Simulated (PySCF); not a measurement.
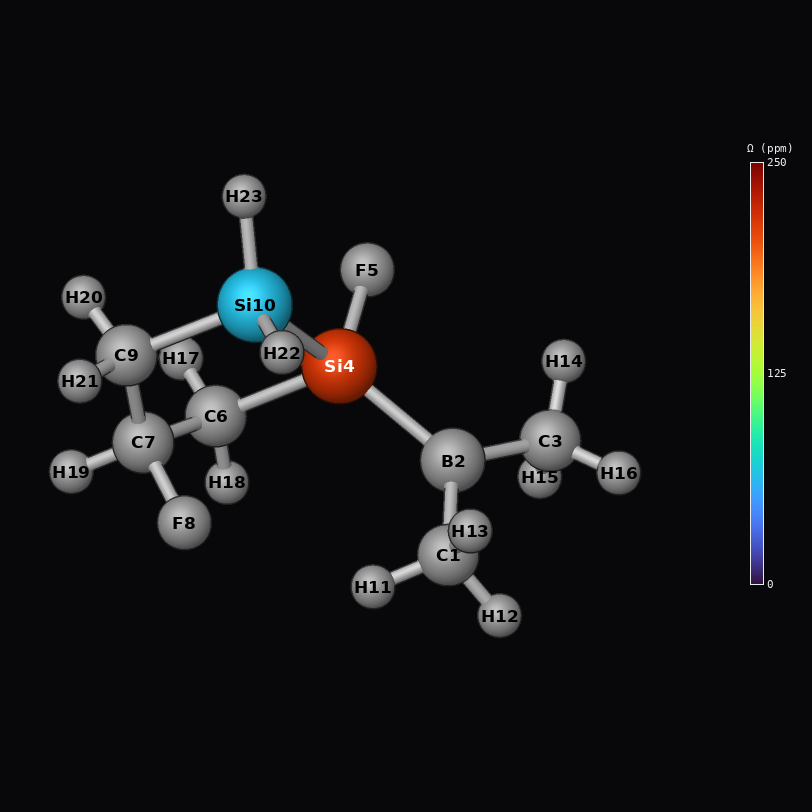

The Si atoms are coloured by the span of their shielding tensor. Computed geometry: GFN2-xTB optimisation. No frequency run is at hand to confirm it as a minimum. Level of theory: GIAO PBE0/pcSseg-1 NMR shielding, non-relativistic, gas phase (PySCF 2.14.0). Principal shieldings σ11 ≤ σ22 ≤ σ33, span Ω = σ33 − σ11, skew κ = 3(σiso − σ22)/Ω.

> Which Si atom has the most anisotropic shielding?

Si4, with a span of 215 ppm.

Give the shielding tensors of the Si atoms.

```csv
atom,σ11,σ22,σ33,σiso,Ω,κ
Si4,212.3,269.6,427.4,303.1,215.1,0.47
Si10,403.6,407.3,468.3,426.4,64.7,0.89
```

Shieldings and span in ppm.

The geometry is semi-empirical. Around B, Si such bond lengths and angles can be off by a tenth of an ångström or more and by several degrees, and values that hang on the shape move with them.

Run time: the PBE0/pcSseg-1 NMR shielding run behind this (23 atoms in its input) needed 84 s (wall time) on one thread of Arm Neoverse V1, with a peak memory of 1.1 GiB. The host was shared, so the time is rough.
